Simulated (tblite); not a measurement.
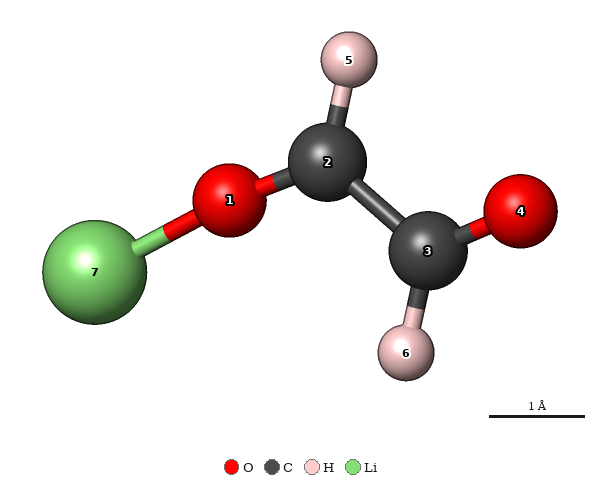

*The structure as given in the input (ball-and-stick view, seen at a tilt; atoms are numbered from 1 in the order of the input). Sticks mark near contacts.*

Bond lengths as drawn: C–C 1.52 Å, C–H 1.10 to 1.11 Å, C–O 1.19 to 1.21 Å and Li–O 1.74 Å.

## Frequency calculation, with input and output: C₂H₂LiO₂ (charge +1)

C₂H₂LiO₂, charge +1, computed with GFN2-xTB harmonic vibrations, gas phase (tblite 0.8.0).

Input
```
{"job": {"kind": "ir", "xc": "GFN2-xTB", "basis": "xTB"}, "charge": 1, "multiplicity": 1}
O      1.035423    -1.236192    -0.792058
C      0.586600    -0.536661     0.092420
C     -0.514699     0.489862    -0.143987
O     -0.894870     1.211596     0.720972
H      0.959246    -0.602365     1.129468
H     -0.903710     0.491573    -1.179959
Li     1.561954    -2.142068    -2.181896
```

The first line tells a small driver script what to run in tblite; the rest is the geometry in Å.

Launched with:
```bash
OMP_NUM_THREADS=1 python <driver script> task.json out
```

What the program printed
```
mode    cm-1     km/mol
  1      50.2      0.05
  2     103.3     46.21
  3     195.8     99.42
  4     350.8     67.47
  5     441.2    112.78
  6     596.2     37.36
  7     670.6     13.49
  8     966.1      1.52
  9     968.9      0.51
 10    1240.8     17.34
 11    1291.7     10.28
 12    1725.9    206.00
 13    1786.1    118.38
 14    2787.2     42.36
 15    2831.9      3.55
ZPE 95.741  H(298)-E 113.958  G(298)-E 20.497 kJ/mol  S 313.47 J/(mol K)
```

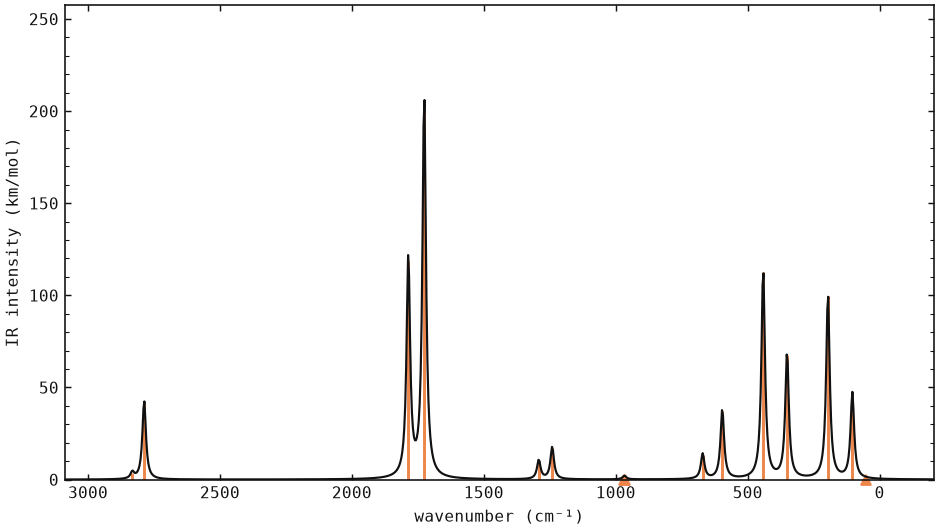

*Harmonic infrared spectrum, unscaled: sticks (degenerate modes added up, dark ones marked on the axis) with a Lorentzian envelope of 16 cm⁻¹ full width, scaled to the tallest stick.*

15 modes from 50 to 2832 cm⁻¹, none imaginary. The strongest line is at 1726 cm⁻¹ (206 km/mol). All modes, in cm⁻¹ (km/mol): 50 (0.1), 103 (46), 196 (99), 351 (67), 441 (113), 596 (37), 671 (13.5), 966 (1.5), 969 (0.5), 1241 (17.3), 1292 (10.3), 1726 (206), 1786 (118), 2787 (42), 2832 (3.5).

Key numbers

| quantity | value |
| --- | --- |
| outcome | converged |
| total energy | −360.6463 eV |
| zero-point energy | 22.8830 kcal/mol |
| hardware | 1 CPU thread, shared host |
| peak memory | 0.36 GiB |

Timing: the GFN2-xTB harmonic vibrations run behind this (7 atoms in its input) needed 0.12 s of wall time on one thread of Arm Neoverse V1. The machine was shared, so the time is rough.
